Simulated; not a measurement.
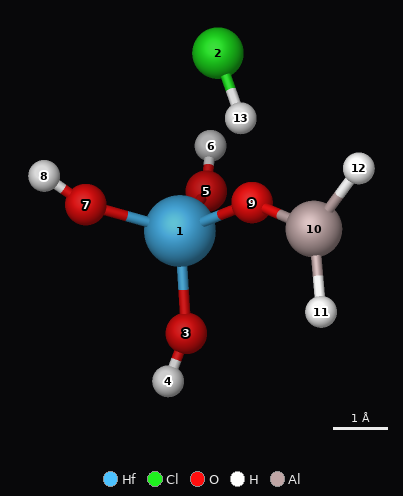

Fig. 1: The starting structure (ball-and-stick view, seen at a tilt; atoms are numbered from 1 in the order of the input). Sticks mark near contacts.

**Molecular dynamics of AlHfH6ClO4 (part 1 of 4)**

AlHfH6ClO4, computed with RKS PBE/def2-SVP.

It belongs to a series of runs on one base structure; here: dynamics from the highest image of the converged band. Figures and captions count atoms from 1; the log counts them from 0 in places.

The input:
```yaml
crystal:
  periodic: [false, false, false]
  atoms:
    - { symbol: Hf, position_ang: [0.422618, 0.073387, -0.228874] }
    - { symbol: Cl, position_ang: [-1.311181, 1.296528, 2.58567] }
    - { symbol: O, position_ang: [1.797042, -0.241283, -1.561437] }
    - { symbol: H, position_ang: [2.320272, -0.773851, -2.17408] }
    - { symbol: O, position_ang: [-0.884141, 1.269615, -1.045883] }
    - { symbol: H, position_ang: [-1.72933, 1.699242, -0.844867] }
    - { symbol: O, position_ang: [-0.312684, -1.615374, 0.368394] }
    - { symbol: H, position_ang: [-0.934129, -2.247578, 0.751237] }
    - { symbol: O, position_ang: [1.335221, 0.996636, 1.329267] }
    - { symbol: Al, position_ang: [2.81514, 1.555631, 2.05155] }
    - { symbol: H, position_ang: [4.183628, 1.194344, 1.316316] }
    - { symbol: H, position_ang: [2.700378, 2.382753, 3.407766] }
    - { symbol: H, position_ang: [-0.01584, 1.254351, 2.168743] }
basis:
  gaussian: { orbitals: def2-SVP }
hamiltonian:
  xc: pbe
md:
  timestep: 0.5
  n_steps: 200
  ensemble: nve
  temperature: 300.0
  initial_velocities: maxwell_boltzmann
  seed: 3881
```

Run on 4 threads of Arm Neoverse V1, 24 GiB of memory available, shared host.

Launched with:
```bash
dft run input.yaml --threads 4 --pin off --max-ram 5120MiB --backend cpu --events-out ev --progress --plain --runs-dir out
```

Output:
```
Engine: dft, aarch64-unknown-linux-gnu
Functional definition: PBE
  parameter kappa = 0.804
  parameter beta = 0.06672455060314922
  exchange = pbe_x(kappa = kappa, mu = beta*pi^2/3)
  correlation = pbe_c(beta = beta)
1622 factors; their error is unknown
mean field evaluation 1: about -28666.7797 eV, gradient 1.2e2 eV
mean field evaluation 2: about -28458.1309 eV, gradient 3.1e2 eV
mean field evaluation 4: about -28690.4550 eV, gradient 1.9e1 eV
mean field evaluation 8: about -28691.3058 eV, gradient 5.1e-1 eV
mean field evaluation 16: about -28691.2149 eV, gradient 3.0e-3 eV
mean field -28691.21490505 eV, -1054.3827001568 hartree, gradient 4.8e-5 eV, S^2 0.000000; 0 other end points of the search recorded, 0 dependent functions left out
the calculation of the forces begins
reference -28691.21498689 eV, -1054.3827031641 hartree; 40, 40 occupied and 114, 114 virtual orbitals, 1622 factors
md step     0: t =     0.00 fs  T =   300.0 K  F+E_penalty+E_count = -28691.21490505 eV  E_kin = 0.426558 eV  conserved = -28690.78834706 eV  (32 SCF iters)
these checks for a lower state are left out or cut short: starts, cluster_reference, orbital_swaps, neighbouring_geometries, increment
1622 factors; their error is unknown
mean field -28691.20014009 eV, -1054.3821575542 hartree, gradient 9.4e-6 eV, S^2 0.000000; 0 other end points of the search recorded, 0 dependent functions left out
the calculation of the forces begins
reference -28691.20022189 eV, -1054.3821605603 hartree; 40, 40 occupied and 114, 114 virtual orbitals, 1622 factors
md step     1: t =     0.50 fs  T =   290.0 K  F+E_penalty+E_count = -28691.20014009 eV  E_kin = 0.412342 eV  conserved = -28690.78779786 eV  (33 SCF iters)
[... from here on the SCF iterations and repeated set-up lines of each step are left out, up to the last step ...]
md step     2: t =     1.00 fs  T =   264.8 K  F+E_penalty+E_count = -28691.16323589 eV  E_kin = 0.376471 eV  conserved = -28690.78676489 eV  (33 SCF iters)
md step     3: t =     1.50 fs  T =   235.1 K  F+E_penalty+E_count = -28691.11997736 eV  E_kin = 0.334232 eV  conserved = -28690.78574537 eV  (33 SCF iters)
md step     4: t =     2.00 fs  T =   211.9 K  F+E_penalty+E_count = -28691.08636862 eV  E_kin = 0.301301 eV  conserved = -28690.78506731 eV  (34 SCF iters)
md step     5: t =     2.50 fs  T =   202.8 K  F+E_penalty+E_count = -28691.07321713 eV  E_kin = 0.288330 eV  conserved = -28690.78488744 eV  (34 SCF iters)
md step     6: t =     3.00 fs  T =   209.7 K  F+E_penalty+E_count = -28691.08340572 eV  E_kin = 0.298166 eV  conserved = -28690.78523927 eV  (32 SCF iters)
md step     7: t =     3.50 fs  T =   228.7 K  F+E_penalty+E_count = -28691.11129606 eV  E_kin = 0.325249 eV  conserved = -28690.78604715 eV  (33 SCF iters)
md step     8: t =     4.00 fs  T =   251.1 K  F+E_penalty+E_count = -28691.14409169 eV  E_kin = 0.357002 eV  conserved = -28690.78708923 eV  (33 SCF iters)
md step     9: t =     4.50 fs  T =   265.6 K  F+E_penalty+E_count = -28691.16562552 eV  E_kin = 0.377669 eV  conserved = -28690.78795620 eV  (33 SCF iters)
md step    10: t =     5.00 fs  T =   263.6 K  F+E_penalty+E_count = -28691.16294263 eV  E_kin = 0.374819 eV  conserved = -28690.78812409 eV  (34 SCF iters)
md step    11: t =     5.50 fs  T =   244.0 K  F+E_penalty+E_count = -28691.13422193 eV  E_kin = 0.346955 eV  conserved = -28690.78726676 eV  (34 SCF iters)
md step    12: t =     6.00 fs  T =   216.2 K  F+E_penalty+E_count = -28691.09312889 eV  E_kin = 0.307411 eV  conserved = -28690.78571775 eV  (33 SCF iters)
md step    13: t =     6.50 fs  T =   196.0 K  F+E_penalty+E_count = -28691.06317500 eV  E_kin = 0.278645 eV  conserved = -28690.78452962 eV  (33 SCF iters)
md step    14: t =     7.00 fs  T =   195.1 K  F+E_penalty+E_count = -28691.06203463 eV  E_kin = 0.277371 eV  conserved = -28690.78466364 eV  (32 SCF iters)
md step    15: t =     7.50 fs  T =   212.2 K  F+E_penalty+E_count = -28691.08770352 eV  E_kin = 0.301695 eV  conserved = -28690.78600896 eV  (34 SCF iters)
md step    16: t =     8.00 fs  T =   233.9 K  F+E_penalty+E_count = -28691.12007203 eV  E_kin = 0.332567 eV  conserved = -28690.78750453 eV  (33 SCF iters)
md step    17: t =     8.50 fs  T =   244.8 K  F+E_penalty+E_count = -28691.13625277 eV  E_kin = 0.348060 eV  conserved = -28690.78819288 eV  (33 SCF iters)
md step    18: t =     9.00 fs  T =   237.1 K  F+E_penalty+E_count = -28691.12501163 eV  E_kin = 0.337133 eV  conserved = -28690.78787833 eV  (33 SCF iters)
md step    19: t =     9.50 fs  T =   213.4 K  F+E_penalty+E_count = -28691.09039211 eV  E_kin = 0.303444 eV  conserved = -28690.78694810 eV  (33 SCF iters)
md step    20: t =    10.00 fs  T =   183.2 K  F+E_penalty+E_count = -28691.04636733 eV  E_kin = 0.260455 eV  conserved = -28690.78591245 eV  (33 SCF iters)
md step    21: t =    10.50 fs  T =   157.5 K  F+E_penalty+E_count = -28691.00903716 eV  E_kin = 0.223893 eV  conserved = -28690.78514379 eV  (34 SCF iters)
md step    22: t =    11.00 fs  T =   144.7 K  F+E_penalty+E_count = -28690.99058442 eV  E_kin = 0.205750 eV  conserved = -28690.78483467 eV  (33 SCF iters)
md step    23: t =    11.50 fs  T =   148.3 K  F+E_penalty+E_count = -28690.99595941 eV  E_kin = 0.210915 eV  conserved = -28690.78504471 eV  (32 SCF iters)
md step    24: t =    12.00 fs  T =   166.0 K  F+E_penalty+E_count = -28691.02181040 eV  E_kin = 0.236081 eV  conserved = -28690.78572911 eV  (33 SCF iters)
md step    25: t =    12.50 fs  T =   190.3 K  F+E_penalty+E_count = -28691.05728786 eV  E_kin = 0.270568 eV  conserved = -28690.78671938 eV  (34 SCF iters)
md step    26: t =    13.00 fs  T =   210.5 K  F+E_penalty+E_count = -28691.08697308 eV  E_kin = 0.299295 eV  conserved = -28690.78767775 eV  (33 SCF iters)
md step    27: t =    13.50 fs  T =   216.8 K  F+E_penalty+E_count = -28691.09641497 eV  E_kin = 0.308295 eV  conserved = -28690.78811964 eV  (34 SCF iters)
md step    28: t =    14.00 fs  T =   205.4 K  F+E_penalty+E_count = -28691.07961289 eV  E_kin = 0.291981 eV  conserved = -28690.78763209 eV  (34 SCF iters)
md step    29: t =    14.50 fs  T =   181.9 K  F+E_penalty+E_count = -28691.04486919 eV  E_kin = 0.258576 eV  conserved = -28690.78629366 eV  (34 SCF iters)
md step    30: t =    15.00 fs  T =   160.4 K  F+E_penalty+E_count = -28691.01292598 eV  E_kin = 0.228011 eV  conserved = -28690.78491478 eV  (34 SCF iters)
md step    31: t =    15.50 fs  T =   154.7 K  F+E_penalty+E_count = -28691.00457079 eV  E_kin = 0.220028 eV  conserved = -28690.78454321 eV  (33 SCF iters)
md step    32: t =    16.00 fs  T =   168.7 K  F+E_penalty+E_count = -28691.02533587 eV  E_kin = 0.239855 eV  conserved = -28690.78548049 eV  (33 SCF iters)
md step    33: t =    16.50 fs  T =   192.8 K  F+E_penalty+E_count = -28691.06114555 eV  E_kin = 0.274173 eV  conserved = -28690.78697233 eV  (33 SCF iters)
md step    34: t =    17.00 fs  T =   211.8 K  F+E_penalty+E_count = -28691.08919102 eV  E_kin = 0.301210 eV  conserved = -28690.78798132 eV  (33 SCF iters)
md step    35: t =    17.50 fs  T =   214.7 K  F+E_penalty+E_count = -28691.09332751 eV  E_kin = 0.305292 eV  conserved = -28690.78803524 eV  (33 SCF iters)
md step    36: t =    18.00 fs  T =   200.0 K  F+E_penalty+E_count = -28691.07171353 eV  E_kin = 0.284386 eV  conserved = -28690.78732782 eV  (33 SCF iters)
md step    37: t =    18.50 fs  T =   174.5 K  F+E_penalty+E_count = -28691.03450826 eV  E_kin = 0.248175 eV  conserved = -28690.78633345 eV  (34 SCF iters)
md step    38: t =    19.00 fs  T =   148.7 K  F+E_penalty+E_count = -28690.99683672 eV  E_kin = 0.211364 eV  conserved = -28690.78547251 eV  (33 SCF iters)
md step    39: t =    19.50 fs  T =   131.6 K  F+E_penalty+E_count = -28690.97213734 eV  E_kin = 0.187140 eV  conserved = -28690.78499688 eV  (32 SCF iters)
md step    40: t =    20.00 fs  T =   128.7 K  F+E_penalty+E_count = -28690.96794195 eV  E_kin = 0.182932 eV  conserved = -28690.78500964 eV  (34 SCF iters)
md step    41: t =    20.50 fs  T =   139.6 K  F+E_penalty+E_count = -28690.98405863 eV  E_kin = 0.198555 eV  conserved = -28690.78550339 eV  (34 SCF iters)
md step    42: t =    21.00 fs  T =   159.2 K  F+E_penalty+E_count = -28691.01270332 eV  E_kin = 0.226344 eV  conserved = -28690.78635932 eV  (34 SCF iters)
md step    43: t =    21.50 fs  T =   178.1 K  F+E_penalty+E_count = -28691.04057016 eV  E_kin = 0.253256 eV  conserved = -28690.78731465 eV  (33 SCF iters)
md step    44: t =    22.00 fs  T =   186.6 K  F+E_penalty+E_count = -28691.05320680 eV  E_kin = 0.265248 eV  conserved = -28690.78795837 eV  (34 SCF iters)
md step    45: t =    22.50 fs  T =   178.4 K  F+E_penalty+E_count = -28691.04150025 eV  E_kin = 0.253638 eV  conserved = -28690.78786195 eV  (34 SCF iters)
md step    46: t =    23.00 fs  T =   155.5 K  F+E_penalty+E_count = -28691.00798716 eV  E_kin = 0.221085 eV  conserved = -28690.78690229 eV  (34 SCF iters)
md step    47: t =    23.50 fs  T =   128.4 K  F+E_penalty+E_count = -28690.96814863 eV  E_kin = 0.182589 eV  conserved = -28690.78555947 eV  (33 SCF iters)
md step    48: t =    24.00 fs  T =   111.1 K  F+E_penalty+E_count = -28690.94274104 eV  E_kin = 0.158005 eV  conserved = -28690.78473648 eV  (34 SCF iters)
md step    49: t =    24.50 fs  T =   112.0 K  F+E_penalty+E_count = -28690.94429956 eV  E_kin = 0.159268 eV  conserved = -28690.78503174 eV  (34 SCF iters)
md step    50: t =    25.00 fs  T =   128.1 K  F+E_penalty+E_count = -28690.96835328 eV  E_kin = 0.182164 eV  conserved = -28690.78618907 eV  (33 SCF iters)
md step    51: t =    25.50 fs  T =   147.5 K  F+E_penalty+E_count = -28690.99712704 eV  E_kin = 0.209760 eV  conserved = -28690.78736710 eV  (34 SCF iters)
md step    52: t =    26.00 fs  T =   157.6 K  F+E_penalty+E_count = -28691.01198893 eV  E_kin = 0.224116 eV  conserved = -28690.78787341 eV  (34 SCF iters)
md step    53: t =    26.50 fs  T =   152.3 K  F+E_penalty+E_count = -28691.00412277 eV  E_kin = 0.216546 eV  conserved = -28690.78757654 eV  (34 SCF iters)
md step    54: t =    27.00 fs  T =   133.8 K  F+E_penalty+E_count = -28690.97706917 eV  E_kin = 0.190289 eV  conserved = -28690.78677995 eV  (34 SCF iters)
md step    55: t =    27.50 fs  T =   110.1 K  F+E_penalty+E_count = -28690.94249726 eV  E_kin = 0.156598 eV  conserved = -28690.78589919 eV  (34 SCF iters)
md step    56: t =    28.00 fs  T =    90.4 K  F+E_penalty+E_count = -28690.91385098 eV  E_kin = 0.128598 eV  conserved = -28690.78525336 eV  (33 SCF iters)
md step    57: t =    28.50 fs  T =    81.7 K  F+E_penalty+E_count = -28690.90119045 eV  E_kin = 0.116174 eV  conserved = -28690.78501649 eV  (33 SCF iters)
md step    58: t =    29.00 fs  T =    86.5 K  F+E_penalty+E_count = -28690.90824440 eV  E_kin = 0.123006 eV  conserved = -28690.78523889 eV  (32 SCF iters)
md step    59: t =    29.50 fs  T =   102.4 K  F+E_penalty+E_count = -28690.93152945 eV  E_kin = 0.145667 eV  conserved = -28690.78586256 eV  (34 SCF iters)
md step    60: t =    30.00 fs  T =   122.8 K  F+E_penalty+E_count = -28690.96136826 eV  E_kin = 0.174665 eV  conserved = -28690.78670283 eV  (33 SCF iters)
md step    61: t =    30.50 fs  T =   138.9 K  F+E_penalty+E_count = -28690.98499254 eV  E_kin = 0.197557 eV  conserved = -28690.78743568 eV  (34 SCF iters)
md step    62: t =    31.00 fs  T =   143.5 K  F+E_penalty+E_count = -28690.99173149 eV  E_kin = 0.204059 eV  conserved = -28690.78767253 eV  (33 SCF iters)
md step    63: t =    31.50 fs  T =   134.8 K  F+E_penalty+E_count = -28690.97889659 eV  E_kin = 0.191709 eV  conserved = -28690.78718717 eV  (33 SCF iters)
md step    64: t =    32.00 fs  T =   118.6 K  F+E_penalty+E_count = -28690.95484456 eV  E_kin = 0.168660 eV  conserved = -28690.78618486 eV  (34 SCF iters)
md step    65: t =    32.50 fs  T =   105.6 K  F+E_penalty+E_count = -28690.93548612 eV  E_kin = 0.150202 eV  conserved = -28690.78528402 eV  (33 SCF iters)
md step    66: t =    33.00 fs  T =   105.3 K  F+E_penalty+E_count = -28690.93483811 eV  E_kin = 0.149753 eV  conserved = -28690.78508466 eV  (33 SCF iters)
md step    67: t =    33.50 fs  T =   119.8 K  F+E_penalty+E_count = -28690.95601386 eV  E_kin = 0.170308 eV  conserved = -28690.78570553 eV  (33 SCF iters)
md step    68: t =    34.00 fs  T =   142.5 K  F+E_penalty+E_count = -28690.98939739 eV  E_kin = 0.202671 eV  conserved = -28690.78672671 eV  (32 SCF iters)
md step    69: t =    34.50 fs  T =   162.8 K  F+E_penalty+E_count = -28691.01895494 eV  E_kin = 0.231433 eV  conserved = -28690.78752227 eV  (32 SCF iters)
md step    70: t =    35.00 fs  T =   171.7 K  F+E_penalty+E_count = -28691.03178093 eV  E_kin = 0.244095 eV  conserved = -28690.78768562 eV  (32 SCF iters)
md step    71: t =    35.50 fs  T =   166.9 K  F+E_penalty+E_count = -28691.02450722 eV  E_kin = 0.237282 eV  conserved = -28690.78722494 eV  (32 SCF iters)
md step    72: t =    36.00 fs  T =   152.7 K  F+E_penalty+E_count = -28691.00350973 eV  E_kin = 0.217067 eV  conserved = -28690.78644319 eV  (34 SCF iters)
md step    73: t =    36.50 fs  T =   137.0 K  F+E_penalty+E_count = -28690.98047869 eV  E_kin = 0.194780 eV  conserved = -28690.78569884 eV  (34 SCF iters)
md step    74: t =    37.00 fs  T =   127.7 K  F+E_penalty+E_count = -28690.96684929 eV  E_kin = 0.181594 eV  conserved = -28690.78525482 eV  (34 SCF iters)
md step    75: t =    37.50 fs  T =   129.6 K  F+E_penalty+E_count = -28690.96954177 eV  E_kin = 0.184303 eV  conserved = -28690.78523920 eV  (34 SCF iters)
md step    76: t =    38.00 fs  T =   142.9 K  F+E_penalty+E_count = -28690.98881642 eV  E_kin = 0.203164 eV  conserved = -28690.78565245 eV  (34 SCF iters)
md step    77: t =    38.50 fs  T =   163.1 K  F+E_penalty+E_count = -28691.01826797 eV  E_kin = 0.231902 eV  conserved = -28690.78636563 eV  (33 SCF iters)
md step    78: t =    39.00 fs  T =   182.8 K  F+E_penalty+E_count = -28691.04698209 eV  E_kin = 0.259870 eV  conserved = -28690.78711209 eV  (34 SCF iters)
md step    79: t =    39.50 fs  T =   194.3 K  F+E_penalty+E_count = -28691.06382559 eV  E_kin = 0.276287 eV  conserved = -28690.78753812 eV  (34 SCF iters)
md step    80: t =    40.00 fs  T =   193.8 K  F+E_penalty+E_count = -28691.06289004 eV  E_kin = 0.275514 eV  conserved = -28690.78737649 eV  (34 SCF iters)
md step    81: t =    40.50 fs  T =   183.3 K  F+E_penalty+E_count = -28691.04733444 eV  E_kin = 0.260650 eV  conserved = -28690.78668444 eV  (34 SCF iters)
md step    82: t =    41.00 fs  T =   170.5 K  F+E_penalty+E_count = -28691.02825024 eV  E_kin = 0.242368 eV  conserved = -28690.78588180 eV  (34 SCF iters)
md step    83: t =    41.50 fs  T =   163.7 K  F+E_penalty+E_count = -28691.01823862 eV  E_kin = 0.232789 eV  conserved = -28690.78544992 eV  (32 SCF iters)
md step    84: t =    42.00 fs  T =   167.7 K  F+E_penalty+E_count = -28691.02408046 eV  E_kin = 0.238475 eV  conserved = -28690.78560531 eV  (33 SCF iters)
md step    85: t =    42.50 fs  T =   180.8 K  F+E_penalty+E_count = -28691.04329552 eV  E_kin = 0.257053 eV  conserved = -28690.78624270 eV  (33 SCF iters)
md step    86: t =    43.00 fs  T =   196.1 K  F+E_penalty+E_count = -28691.06577743 eV  E_kin = 0.278766 eV  conserved = -28690.78701173 eV  (33 SCF iters)
md step    87: t =    43.50 fs  T =   205.3 K  F+E_penalty+E_count = -28691.07931441 eV  E_kin = 0.291839 eV  conserved = -28690.78747511 eV  (32 SCF iters)
md step    88: t =    44.00 fs  T =   203.2 K  F+E_penalty+E_count = -28691.07631058 eV  E_kin = 0.288928 eV  conserved = -28690.78738256 eV  (32 SCF iters)
md step    89: t =    44.50 fs  T =   190.5 K  F+E_penalty+E_count = -28691.05767872 eV  E_kin = 0.270860 eV  conserved = -28690.78681837 eV  (33 SCF iters)
md step    90: t =    45.00 fs  T =   172.8 K  F+E_penalty+E_count = -28691.03173034 eV  E_kin = 0.245643 eV  conserved = -28690.78608705 eV  (33 SCF iters)
md step    91: t =    45.50 fs  T =   157.6 K  F+E_penalty+E_count = -28691.00961177 eV  E_kin = 0.224107 eV  conserved = -28690.78550526 eV  (33 SCF iters)
md step    92: t =    46.00 fs  T =   151.2 K  F+E_penalty+E_count = -28691.00033638 eV  E_kin = 0.215054 eV  conserved = -28690.78528231 eV  (32 SCF iters)
md step    93: t =    46.50 fs  T =   156.1 K  F+E_penalty+E_count = -28691.00739961 eV  E_kin = 0.221911 eV  conserved = -28690.78548846 eV  (33 SCF iters)
md step    94: t =    47.00 fs  T =   169.9 K  F+E_penalty+E_count = -28691.02762393 eV  E_kin = 0.241570 eV  conserved = -28690.78605383 eV  (33 SCF iters)
md step    95: t =    47.50 fs  T =   186.8 K  F+E_penalty+E_count = -28691.05233271 eV  E_kin = 0.265570 eV  conserved = -28690.78676273 eV  (33 SCF iters)
md step    96: t =    48.00 fs  T =   199.4 K  F+E_penalty+E_count = -28691.07082965 eV  E_kin = 0.283540 eV  conserved = -28690.78728990 eV  (33 SCF iters)
md step    97: t =    48.50 fs  T =   202.6 K  F+E_penalty+E_count = -28691.07546015 eV  E_kin = 0.288121 eV  conserved = -28690.78733963 eV  (32 SCF iters)
md step    98: t =    49.00 fs  T =   196.3 K  F+E_penalty+E_count = -28691.06597323 eV  E_kin = 0.279099 eV  conserved = -28690.78687440 eV  (33 SCF iters)
md step    99: t =    49.50 fs  T =   185.5 K  F+E_penalty+E_count = -28691.04989566 eV  E_kin = 0.263696 eV  conserved = -28690.78619968 eV  (32 SCF iters)
md step   100: t =    50.00 fs  T =   177.3 K  F+E_penalty+E_count = -28691.03788944 eV  E_kin = 0.252164 eV  conserved = -28690.78572513 eV  (33 SCF iters)
md step   101: t =    50.50 fs  T =   177.1 K  F+E_penalty+E_count = -28691.03753212 eV  E_kin = 0.251864 eV  conserved = -28690.78566817 eV  (33 SCF iters)
md step   102: t =    51.00 fs  T =   185.5 K  F+E_penalty+E_count = -28691.04974568 eV  E_kin = 0.263707 eV  conserved = -28690.78603890 eV  (33 SCF iters)
md step   103: t =    51.50 fs  T =   198.2 K  F+E_penalty+E_count = -28691.06855802 eV  E_kin = 0.281873 eV  conserved = -28690.78668539 eV  (33 SCF iters)
md step   104: t =    52.00 fs  T =   208.5 K  F+E_penalty+E_count = -28691.08370406 eV  E_kin = 0.296442 eV  conserved = -28690.78726251 eV  (33 SCF iters)
md step   105: t =    52.50 fs  T =   210.0 K  F+E_penalty+E_count = -28691.08601633 eV  E_kin = 0.298610 eV  conserved = -28690.78740639 eV  (32 SCF iters)
md step   106: t =    53.00 fs  T =   201.1 K  F+E_penalty+E_count = -28691.07290142 eV  E_kin = 0.285876 eV  conserved = -28690.78702559 eV  (32 SCF iters)
```

The PBE/def2-SVP dynamics run behind this (13 atoms in its input) needed 9.2 min on 4 threads of Arm Neoverse V1. The machine was shared with other jobs. The program was a development build.
